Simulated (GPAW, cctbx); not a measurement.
## How far are the atoms of YCo3C2 from free atoms?

Question: by how much does bonding change the X-ray structure factors of YCo3C2, how firmly does DFT give the change, and what does a routine refinement make of it?

The start was made by putting kin elements into a known structure type; the compound need not exist, or be stable, in this form. All numbers below are calculated.

### 1. Relax the structure

The density hangs on the geometry, so cell and atoms are relaxed first, with the symmetry held. The cutoff is set higher than for the density because stress converges slowly with plane waves.

Settings: GPAW 26.7.0, PBE, 670 eV, 6×4×4 k-points (along the axes of the calculation cell), Fermi–Dirac width 0.1 eV, spin-polarised, BFGS to 0.03 eV/Å.

```text
cell
1.0
     0.000000000    0.000000000    3.150000000
     5.195000000    0.000000000    0.000000000
    -2.597500000    4.499001973    0.000000000
Y Co C
1 3 2
Direct
0.000000000 0.000000000 0.000000000
0.500000000 0.000000000 0.500000000
0.500000000 0.500000000 0.500000000
0.500000000 0.500000000 0.000000000
0.000000000 0.666666667 0.333333333
0.000000000 0.333333333 0.666666667
```

```console
$ OMP_NUM_THREADS=1 mpirun -n 4 gpaw python run.py > gpaw.log
```

```text
BFGS:    0      -47.255087        2.327152
BFGS:    1      -47.440993        2.159425
BFGS:    2      -48.094307        1.310553
BFGS:    3      -48.397287        0.303918
BFGS:    4      -48.410179        0.037462
BFGS:    5      -48.410534        0.012947
cell  2.9603 4.9228 4.9228  120.00 90.00 90.00
volume 62.129 A^3, largest force 0.000 eV/A, largest stress 0.20 GPa
```

The cell moved far, while the k-mesh and basis were chosen for the start, so the final shape may be somewhat biased.

After 5 steps the volume has changed by -15.6 % and the energy by -1.155 eV; the largest stress left is 0.20 GPa. It took 1.8 min on 4 cores of Arm Neoverse V1 (shared host), peak memory 1 GiB.

Relaxed structure: P6/mmm (no. 191), a = 4.9228 Å, b = 4.9228 Å, c = 2.9603 Å, α = 90.00°, β = 90.00°, γ = 120.00°.

| atom | mult. | x | y | z |
| --- | --- | --- | --- | --- |
| Y1 | 1 | 0 | 0 | 0 |
| Co1 | 3 | 0 | 1/2 | 1/2 |
| C1 | 2 | 2/3 | 1/3 | 0 |

### 2. Density and charge transfer

X-rays see the whole electron density, so the PAW density is rebuilt with its core regions. Subtracting spherical free atoms from the same code cancels the cores and leaves the deformation density Δρ, the part due to bonding.

Settings: PBE, 550 eV, 8×6×6 k-points (along the axes of the calculation cell), Fermi–Dirac width 0.1 eV, spin-polarised; primitive cell of 6 atoms.

```console
$ OMP_NUM_THREADS=1 mpirun -n 4 gpaw python run.py > gpaw.log
```

```text
|iter:   1|       0s |  -47.663175 | +0.42 |       |  +6.0133|
|iter:   2|       3s |  -47.530435 | -1.74 | -0.87 |  +5.8432|
|iter:   3|       5s |  -48.296268 | -1.27 | -0.90 |  +3.1198|
...
|iter:  11|      27s |  -48.289090c| -5.43 | -3.35 |  -0.0013|
|iter:  12|      30s |  -48.289125c| -6.39 | -3.82 |  +0.0000|
|iter:  13|      33s |  -48.289119c| -7.56c| -4.35c|  -0.0002|
```

```text
grid (36, 54, 54)  electrons 132.000  moved by bonding 1.217 e
deformation density beyond 0.5 A of the nuclei: max 0.434, min -0.346 e/A^3
atom        x       y       z   Voronoi charge  moment
Y 1    0.0000  0.0000  0.0000      0.327      -0.00
Co2    0.5000  0.0000  0.5000     -0.028       0.00
Co3    0.5000  0.5000  0.5000     -0.028       0.00
Co4    0.5000  0.5000  0.0000     -0.028       0.00
C 5    0.0000  0.6667  0.3333     -0.122       0.00
C 6    0.0000  0.3333  0.6667     -0.122       0.00
mean inner potential of superposed free atoms 28.439 V
total magnetic moment -0.000 muB
```

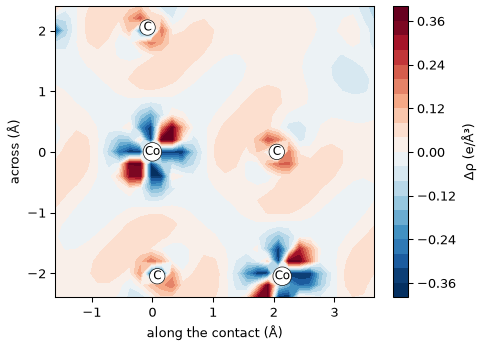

Deformation density in a plane through the shortest contact of the Co atom at the origin; red gains electrons, blue loses them.

C gains most (-0.12 e) and Y loses most (+0.33 e), as electronegativity suggests. Such charges fall far short of formal ones, since overlapping free atoms already put density on their neighbours. Along the shortest contact from the Co atom at the map's origin, Co–C at 2.05 Å, Δρ is +0.04 e/Å³ at the midpoint and highest, +0.07, 1.25 Å from Co (points within 0.5 Å of a nucleus left out): little sits at the middle, as in a polar contact, whose build-up shifts to the more electronegative atom. At the midpoints of other shortest contacts it is 0.00 (Co–Co, 2.46 Å), -0.04 (Y–C, 2.84 Å), -0.01 (C–C, 2.84 Å) and -0.01 (Y–Co, 2.87 Å) e/Å³. Point values carry grid noise of about 0.01 e/Å³. The moments given at the start die out. The run needed 13 iterations, 45 s.

### 3. Structure factors

The Fourier components of Δρ, added to those of the free atoms, give the static X-ray structure factors; the Mott–Bethe relation turns them into the Fourier components V of the potential that fast electrons feel.

```text
static structure factors of the conventional cell: F in electrons, V (Mott-Bethe) in volts
   h  k  l      d  |F| table  |F| free   |F| DFT   change   |V| free  |V| DFT  change %
   1  0  0  4.2633     5.526     5.570     5.341   -0.229     0.576    0.883     53.3
   0  0  1  2.9603    26.566    26.450    26.720    0.270     2.295    2.121     -7.6
   1  1  0  2.4614    16.550    16.625    16.660    0.035     3.296    3.281     -0.5
   1  0  1  2.4316    47.817    47.703    47.562   -0.141     5.364    5.426      1.2
   2  0  0  2.1316    85.730    85.369    85.239   -0.129     9.598    9.641      0.5
   1  1  1  1.8926    52.423    52.319    52.515    0.196     6.787    6.735     -0.8
   2  0  1  1.7298    29.872    29.556    29.430   -0.126     4.072    4.100      0.7
   2  1  0  1.6114     6.295     6.398     6.400    0.003     0.076    0.077      0.6
   0  0  2  1.4802    79.105    78.931    78.516   -0.415     8.578    8.645      0.8
   3  0  0  1.4211    12.841    12.950    13.146    0.196     1.646    1.617     -1.8
   2  1  1  1.4153    38.431    38.392    38.420    0.028     3.193    3.189     -0.1
   1  0  2  1.3983     6.358     6.439     6.530    0.091     0.063    0.077     20.7
   3  0  1  1.2811    42.281    42.287    42.107   -0.181     4.324    4.346      0.5
   1  1  2  1.2685    12.318    12.398    12.280   -0.118     1.377    1.391      1.0
```

The largest X-ray change is -0.41 e on 002, 0.5 % of |F|. For electrons V goes as (Z − F)/g², so a change of F counts against Z − F, which is small at low angle and wherever the atoms' terms cancel: |V| of 100 moves by +53.3 % (0.58 to 0.88 V) against -4.1 % in |F|. The last three rows still change by up to 0.18 e; the table stops while the angles are still low. The tabulated Hartree–Fock atoms differ from the free DFT atoms by up to 0.36 e, so the choice of reference atom matters too.

### 4. Which functional?

The same geometry is run with other functionals, to see whether the bonding signal is larger than the spread between approximations. Free atoms are LDA for LDA and PBE otherwise. Any other changed setting is in the row's label.

```csv
run,ΔF 002 (e),ΔF 001 (e),ΔF 100 (e),q(C) (e),moved (e),time
PBE,-0.415,+0.270,-0.229,-0.122,1.217,45 s
LDA,-0.419,+0.283,-0.233,-0.110,1.170,44 s
revPBE,-0.412,+0.270,-0.229,-0.125,1.228,45 s
```

At the base's settings ΔF(002) spans -0.419 to -0.412 e, a spread of 2 % of the PBE value; over the three listed reflections the spread is at most 5 %, so sign and size hold across the functionals. Times are from shared hosts.

### 5. What a spherical-atom refinement makes of it

Routine crystallography fits spherical atoms. To see the bias, intensities are simulated from tabulated atoms plus the DFT change ΔF, so that bonding alone can misfit (4082 reflections of the full sphere, merged to the counts below, to 0.4 Å, 0.5 % proportional noise plus counting noise, assumed isotropic U as listed, Δρ smeared by the mean U) and refined with cctbx over different ranges.

```
                    range  data      R1  GooF  U Y1 (true 0.006)  U Co1 (true 0.0069)  U C1 (true 0.0104)  largest shift (Å)  Δρ max, min (e/Å³)
                 all data   243  0.0049  1.42             0.0060               0.0069              0.0105             0.0000         0.55, -0.36
 low resolution, d > 0.84    36  0.0032  1.51             0.0060               0.0069              0.0106             0.0000         0.12, -0.09
     high order, d < 0.75   196  0.0059  1.39             0.0060               0.0069              0.0105             0.0000         0.56, -0.31
occupancies free, d > 0.7    57  0.0035  1.54             0.0060               0.0070              0.0101             0.0000         0.14, -0.09
```

With all data GooF is 1.42, so the misfit of spherical atoms stands above the noise; the top residual peak lies 0.32 Å from Co and 2.08 Å from C. No U is off by more than 3 s.u. at low resolution. Symmetry fixes every coordinate, so the shifts are zero by construction. With Y1 held at 1 and the scale free, the other occupancies refine to Co1 1.001(0.002) and C1 0.997(0.009), within three s.u. of full.

### 6. Answer

Bonding moves 1.22 e in the primitive cell of YCo3C2 and changes the structure factors of the conventional cell in the table above by at most 0.41 e (002, 0.5 %), and among reflections above 2 % of the strongest by up to 4.1 % (100). The shortest bond, Co–C, has Δρ = +0.04 e/Å³ at its midpoint, low for a shared bond; with the charge transfer this is a polar contact. At the base's settings ΔF(002) spans -0.419 to -0.412 e, a spread of 2 % of the PBE value; over the three listed reflections the spread is at most 5 %, so sign and size hold across the functionals. With all data GooF is 1.42, so the misfit of spherical atoms stands above the noise. Limits: static density, frozen cores, no spin–orbit coupling.

[Outputs are excerpts: Python notices, other lines and further rows are left out; steps that failed or that the build refused (PBEsol, TPSS) are not shown.]

[Logs are printed without paths, hosts, clocks, repeated set-up lines and the standing remarks that a program may print on its own settings, such as how far it seeks lower states.]
